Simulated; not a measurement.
## Electronic structure of SrFe2O4 in real space

Input file:

```
crystal:
  lattice:
    - [1.810267741, 1.0451585676, 8.4267171225]
    - [-1.810267741, 1.0451585676, 8.4267171225]
    - [0.0, -2.0903171351, 8.4267171225]
  atoms:
    - { symbol: Sr, position: [0.0, 0.0, 0.0] }
    - { symbol: Fe, position: [0.7882831984, 0.7882831984, 0.7882831984], spin: 3.39 }
    - { symbol: Fe, position: [0.2117168016, 0.2117168016, 0.2117168016], spin: 3.39 }
    - { symbol: O, position: [0.7181910092, 0.7181910092, 0.7181910092], spin: 0.25 }
    - { symbol: O, position: [0.1329057814, 0.1329057814, 0.1329057814], spin: 0.26 }
    - { symbol: O, position: [0.2818089908, 0.2818089908, 0.2818089908], spin: 0.25 }
    - { symbol: O, position: [0.8670942186, 0.8670942186, 0.8670942186], spin: 0.26 }
basis:
  ecutwfc: 420
kpoints:
  mp_grid: { grid: [12, 12, 12] }
  band_path:
    path:
      - [[0.0, 0.0, 0.0], [0.5, 0.5, 0.5], [0.82307785, 0.17692215, 0.5]]
      - [[0.5, -0.17692215, 0.17692215], [0.5, 0.0, 0.0], [0.0, 0.0, 0.0], [0.33846108, -0.33846108, 0.0]]
      - [[0.66153892, 0.0, 0.33846108], [0.5, 0.0, 0.5], [0.0, 0.0, 0.0]]
    npoints: 14
hamiltonian:
  xc: pbe
scf:
  occupations: { method: gaussian, width: 0.1 }
  n_extra_bands: 17
output:
  forces: true
  stress: true
  eigenvalues: true
  populations: true
  dos: { projected: true, de: 0.02, nscf_kmesh: { grid: [15, 15, 15] } }
  bader: true
  write_density: true
  write_potential: true
  elf: true
  volumetric_format: npy
magnetization:
  spin_polarized: true
checkpoint:
  read: start.run
  write: ck
  compress: false
  write_wavefunctions: false
  write_every: 100000
```

Run with:

```sh
dft run input.yaml --threads 1 --pin off --max-ram 2560MiB --backend cpu --events-out ev --progress --plain --runs-dir out
```

Below, planes, directions and counts refer to the conventional cell (a = 3.62 Å, b = 3.62 Å, c = 25.28 Å, α = 90.00°, β = 90.00°, γ = 120.00°).

Space group R-3m; a generated structure, not necessarily the stable one; the program warned that this state isn't the lowest known; spin-polarised.

All numbers below come from DFT PBE, scalar-relativistic, plane waves, PAW.

In a PAW calculation such maps are meaningful between the atoms, not at the nuclei.

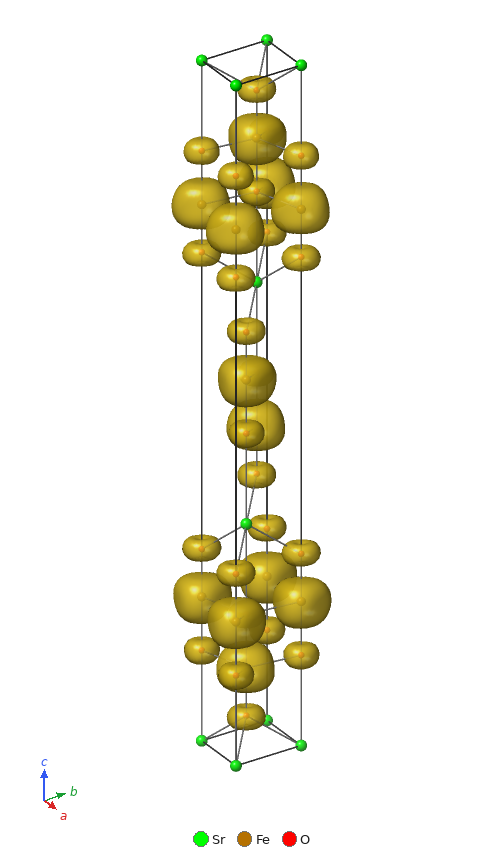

Figure 1. Isosurface of the spin density at +0.08 e/Å³ (yellow), seen slightly off an axis. Sticks mark near contacts.

### Describe the spin distribution.

The spin density sits on Fe: +3.1 μB (×6) in one cell of 21 atoms, with smaller moments on O (up to +0.23 μB): parallel moments (a ferromagnetic arrangement) in this solution. The cell of the calculation (7 atoms) carries 8.4 μB of net spin moment.

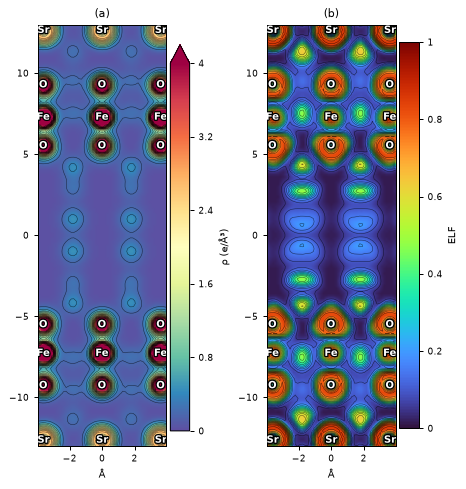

Figure 2. (a) valence charge density (pseudo); (b) electron localisation function on the (100) plane of the conventional cell.

### Interpret the plot.

Atoms in the plane: Sr, Fe and O. Fe–O (1.77 Å): the density is about 1.1 e/Å³ at the midpoint; the ELF peaks at about 0.80 in the valence shell of O, 0.6 Å from its nucleus, and is about 0.25 at the midpoint (no localised pair shows between them). Fe–O (1.99 Å): the density is about 0.62 e/Å³ at the midpoint; the ELF peaks at about 0.85 in the valence shell of O, 0.6 Å from its nucleus, and is about 0.20 at the midpoint (no shared electron pair shows on this line). Between the atoms the lowest density in this plane is 0.02 e/Å³. The features right at Sr and Fe lie inside the PAW spheres, where the map follows smoothed inner orbitals and isn't to be read closely.

### Metal or insulator at this level of theory?

It is metallic or semimetallic at this level of theory: no gap opens; semilocal functionals without U, or without the true magnetic order, often close the gap of such compounds.

### How much charge does the calculation move between the atoms?

Electrons move from Sr and Fe towards O. Bader charges: Sr +1.58, Fe +1.57 and O −1.18 e.

The run behind this (7 atoms in its input, 3 SCF iterations) took 2.8 min of wall time on one thread of Intel Xeon 6975P-C (Granite Rapids), with a peak memory of 1.5 GiB. The host was shared with other jobs. The program was a development build.
